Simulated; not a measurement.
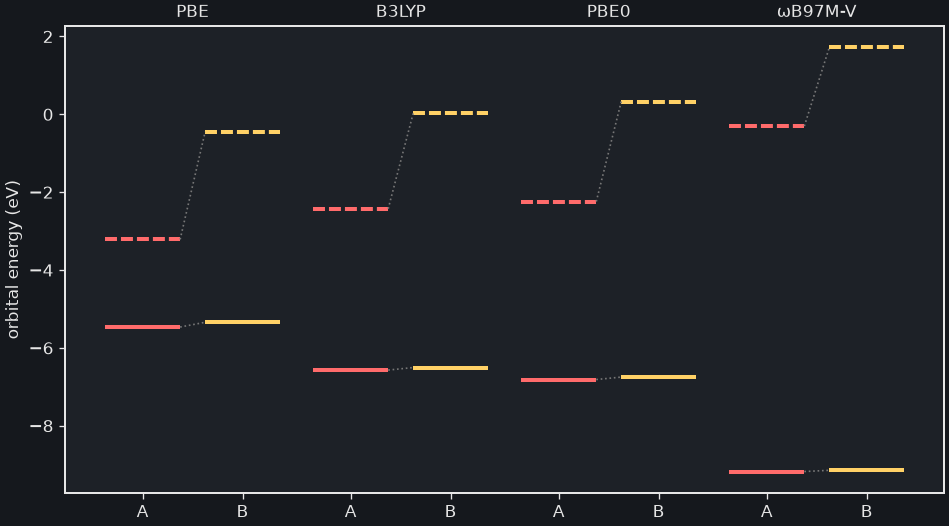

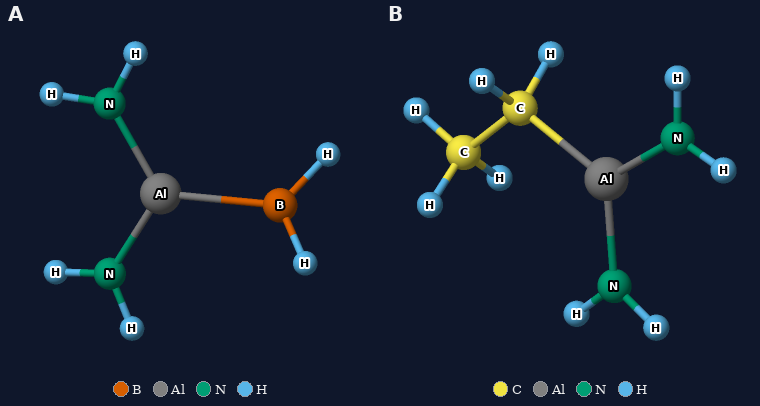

One change: A, AlBN₂H₆ (SMILES [BH2][Al]([NH2])[NH2]), becomes B, C₂H₉AlN₂ (SMILES C[CH2][Al]([NH2])[NH2]). BH₂ on Al is replaced by C₂H₅. HOMO (solid) and LUMO (dashed) computed in def2-TZVPP at PBE0-D4/def2-TZVP geometries, both minima by their frequencies, gas phase. Empty levels above zero depend strongly on the basis.

Question: What does the change do to HOMO and LUMO?

Answer: PBE: the HOMO rises by 0.12 eV, the LUMO rises by 2.76 eV, and the separation goes from 2.25 to 4.89 eV. B3LYP: the HOMO rises by 0.06 eV, the LUMO rises by 2.45 eV, and the separation goes from 4.14 to 6.53 eV. PBE0: the HOMO rises by 0.06 eV, the LUMO rises by 2.57 eV, and the separation goes from 4.57 to 7.08 eV. ωB97M-V: the HOMO rises by 0.03 eV, the LUMO rises by 2.02 eV, and the separation goes from 8.87 to 10.86 eV.

Question: Do the functionals agree on the effect?

Answer: They agree on the direction for both levels; the HOMO shift lies between 0.03 and 0.12 eV and the LUMO shift between 2.02 and 2.76 eV, while the separations themselves differ by up to 6.6 eV between functionals.

Caveats: one conformer of each flexible molecule.
